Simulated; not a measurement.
# GeH4SSi: energies of removing a hydrogen

A script is to give energies of removing a hydrogen; the system is GeH4SSi. SMILES: [SiH2]1[S][GeH2]1.

Computed with an electronic-structure code, driven from Python. Level of theory: CAM-B3LYP/6-31G*.

## 1. The structure

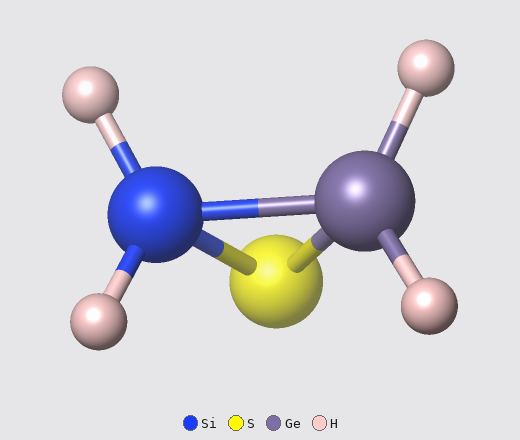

The starting structure, viewed from a chosen angle; silicon blue, sulfur yellow, germanium purple, hydrogen pink.

Input file geh4ssi.xyz:

```xyz
7

Si   -0.94980   -0.29300   -0.53170
S    -0.23600    1.72730   -0.28980
Ge    0.95750    0.04810    0.54410
H    -0.77450   -0.74730   -1.91820
H    -2.12830   -0.55960    0.32660
H     0.90530   -0.00620    2.10290
H     2.28710   -0.23720   -0.27960
```

## 2. Script

geh4ssi.py reads:

```python
"""Cost of removing each kind of hydrogen from GeH4SSi, fragments frozen."""

import dft as az

BASIS_SET = "6-31G*"
FUNCTIONAL = "cam_b3lyp"


def single_point(molecule, charge=0, unpaired=0):
    calc = molecule.calculation().basis(gaussian=BASIS_SET).functional(FUNCTIONAL)
    if charge:
        calc = calc.charge(charge)
    if unpaired:
        calc = calc.spin("collinear", total=unpaired)
    report = calc.run(threads=1, backend="cpu").report
    if report["published_state_doubts"]:
        print("  doubts:", report["published_state_doubts"])
    return report["free_energy_ev"]

def without(molecule, index):
    rest = az.Crystal.molecule()
    for i, site in enumerate(molecule.cartesian_sites):
        if i != index:
            rest = rest.atom(site.symbol, site.position_ang)
    return rest

molecule = az.Crystal.molecule_from_extxyz("geh4ssi.xyz")

whole = single_point(molecule, 0)
hydrogen = single_point(az.Crystal.molecule().atom("H", (0, 0, 0)), 0, 1)
print(f"E(molecule) = {whole:.5f} eV, E(H) = {hydrogen:.5f} eV")
for index in [4, 6]:
    radical = single_point(without(molecule, index), 0, 1)
    print(f"H{index}: homolysis {(radical + hydrogen - whole):.3f} eV")
```

## 3. The input behind the calls

The engine receives this input (first run):

```yaml
crystal:
  periodic: [false, false, false]
  atoms:
    - { symbol: Si, position_ang: [-0.9498, -0.293, -0.5317] }
    - { symbol: S, position_ang: [-0.236, 1.7273, -0.2898] }
    - { symbol: Ge, position_ang: [0.9575, 0.0481, 0.5441] }
    - { symbol: H, position_ang: [-0.7745, -0.7473, -1.9182] }
    - { symbol: H, position_ang: [-2.1283, -0.5596, 0.3266] }
    - { symbol: H, position_ang: [0.9053, -0.0062, 2.1029] }
    - { symbol: H, position_ang: [2.2871, -0.2372, -0.2796] }
basis:
  gaussian:
    orbitals: "6-31G*"
hamiltonian:
  xc: cam_b3lyp
```

## 4. Launch

Started as:

```
python geh4ssi.py
```

Log:

```text
E(molecule) = -75291.33187 eV, E(H) = -13.51936 eV
H4: homolysis 3.802 eV
H6: homolysis 3.459 eV
```

It took 16 s on 1 thread of Arm Neoverse V2, shared host; peak memory 0.31 GiB.

## 5. What changed from run to run

The engine's inputs for the other runs:

Run 2, against run 1:

```diff
@@ -4,7 +4 @@
-    - { symbol: Si, position_ang: [-0.9498, -0.293, -0.5317] }
-    - { symbol: S, position_ang: [-0.236, 1.7273, -0.2898] }
-    - { symbol: Ge, position_ang: [0.9575, 0.0481, 0.5441] }
-    - { symbol: H, position_ang: [-0.7745, -0.7473, -1.9182] }
-    - { symbol: H, position_ang: [-2.1283, -0.5596, 0.3266] }
-    - { symbol: H, position_ang: [0.9053, -0.0062, 2.1029] }
-    - { symbol: H, position_ang: [2.2871, -0.2372, -0.2796] }
+    - { symbol: H, position_ang: [0.0, 0.0, 0.0] }
@@ -15,0 +10,3 @@
+magnetization:
+  spin_polarized: true
+  initial_magnetization: 1.0
```

Run 3, against run 1:

```diff
@@ -8 +7,0 @@
-    - { symbol: H, position_ang: [-2.1283, -0.5596, 0.3266] }
@@ -15,0 +15,3 @@
+magnetization:
+  spin_polarized: true
+  initial_magnetization: 1.0
```

Run 4, against run 1:

```diff
@@ -10 +9,0 @@
-    - { symbol: H, position_ang: [2.2871, -0.2372, -0.2796] }
@@ -15,0 +15,3 @@
+magnetization:
+  spin_polarized: true
+  initial_magnetization: 1.0
```

## 6. What the script built

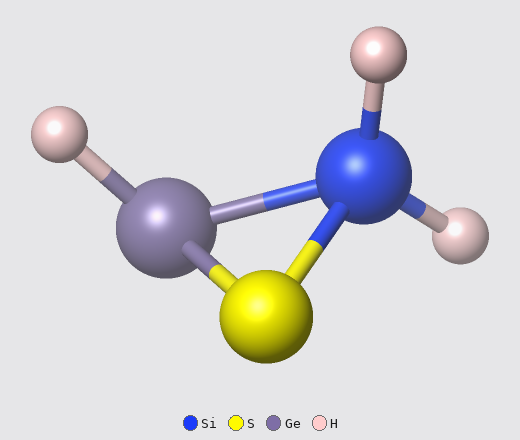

The system of run 4 as the script built it (6 atoms; silicon blue, sulfur yellow, germanium purple, hydrogen pink).

## 7. What each run gave

One row for each of the 4 runs:

```
run   system  unpaired or total moment  energy (eV)  <S²>  SCF cycles  CPU time (s)
  1  GeH4SSi                   not set  -75291.3319  0.00          15           3.4
  2        H                         1     -13.5194  0.75           8          0.07
  3  GeH3SSi                         1  -75274.0106  0.75          22           6.2
  4  GeH3SSi                         1  -75274.3538  0.75          22           6.2
```

Totals carry meaning only in balanced differences at one level of theory.

## 8. Summary of results

```
                                              quantity                          value
weakest bond to hydrogen among those tried (homolysis)  H6 (counted from 0), 3.459 eV
                                         runs compared                              4
```

In words: Atoms are numbered as in the script, from 0. The fragments aren't relaxed and zero-point energy is left out, so these aren't bond dissociation enthalpies. All 4 runs converged (8 to 22 cycles). The geometry is a force-field or estimated start, not a minimum of this method, and the basis set is short of its limit. All parts are taken at fixed geometry, without zero-point energy.
